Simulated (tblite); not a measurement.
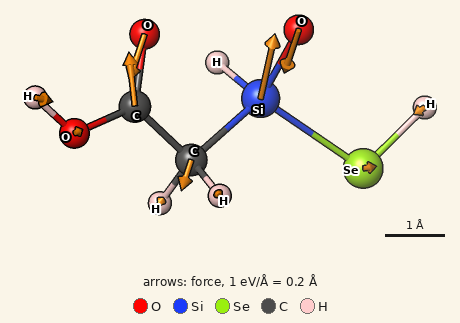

Starting geometry of C2H5O3SeSi (multiplicity 2) with the computed forces as orange arrows. The picture is a ball-and-stick view, seen at a tilt.

Theory: GFN2-xTB geometry optimisation, gas phase (tblite 0.8.0). 

What follows when this structure is relaxed?

It isn't relaxed: the largest force vector, on the Si atom, is 6.72 eV/Å. The final displacements have little in common with the starting forces (cosine between the two patterns 0.25). The energy falls by 51.2 kcal/mol in 139 geometry steps. The atom that moves furthest after the best rigid fit is the Se atom (2.48 Å). By element the largest moves are Se 2.48 Å, O 1.54 Å, H 0.99 Å, Si 0.70 Å, C 0.57 Å. Some distances before and after: Se–Si 2.299 → 4.687 Å, O–Si 2.647 → 2.333 Å, O–Si 1.724 → 1.512 Å, H–Se 1.550 → 1.438 Å. Bonds break, among them: Se–Si (2.30 → 4.69 Å). Among the angles between lasting bonds that change: O–Si–H 111.8° → 128.9°, Si–C–C 106.9° → 94.0°, O–Si–C 108.0° → 120.4°.

Run time: the GFN2-xTB geometry optimisation behind this (12 atoms in its input) needed 0.97 s of wall time on one thread of Arm Neoverse V1, with a peak memory of 0.18 GiB. The host was shared, so the time is rough.
